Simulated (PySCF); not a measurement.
Input

```
mol = gto.M(atom='''
Pb     0.00000    -0.00000    -0.44945
O      1.73513    -0.00000     1.18160
O     -1.73513     0.00000     1.18160
C      2.64132    -0.00000     1.95586
C     -2.64132     0.00000     1.95586
O      3.50053    -0.00000     2.69438
O     -3.50053     0.00000     2.69438''',
    basis={'Pb': 'def2-SVP', 'O': 'def2-SVP', 'C': 'def2-SVP'},
    ecp={'Pb': 'def2-SVP'},
    charge=2, spin=0)
mf = dft.RKS(mol, xc='PBE0')
mf.grids.atom_grid = (75, 302)  # f atoms: at least (60, 302), unpruned
mf = mf.density_fit()  # Pb def2-universal-JKFIT, O def2-universal-JKFIT, C def2-universal-JKFIT
mf.conv_tol = 1e-09; mf.max_cycle = 55
mf.kernel(dm0)
```

Run with:

```sh
OMP_NUM_THREADS=2 python run.py
```

Core potentials replace the inner electrons of Pb.

All numbers below come from PySCF 2.14.0, RKS PBE0, Pb def2-SVP with ECP60, O def2-SVP, C def2-SVP; non-relativistic Hamiltonian with scalar-relativistic core potentials where named; density fitting.

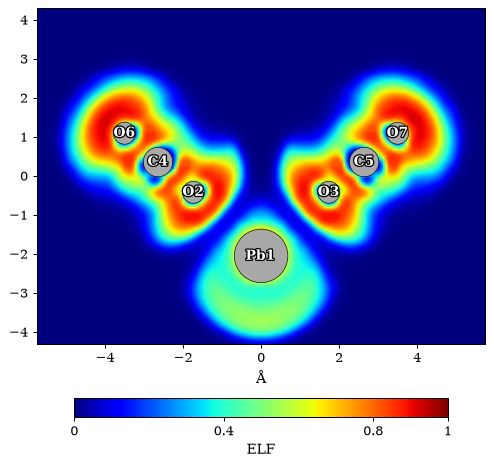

C2O4Pb (charge +2). ELF on the molecular plane. Grey discs cover the atomic cores.

Question: Describe what can be read from this map.

Answer: Atoms in the plane: Pb, O and C.
C–O (1.13 Å): the ELF peaks at about 0.80 between the atoms; a short, multiple covalent bond.
Pb–O (2.38 Å): the ELF is about 0.10 at the midpoint.
C–O (1.19 Å): the ELF peaks at about 0.85 between the atoms (a multiple bond).
The ELF also peaks beside O6 and O7, away from the bonds: lone-pair regions.

The PySCF run behind this (7 atoms in its input) took 15 s of wall time on 2 threads of Arm Neoverse V2. The host was shared, so the time is rough.
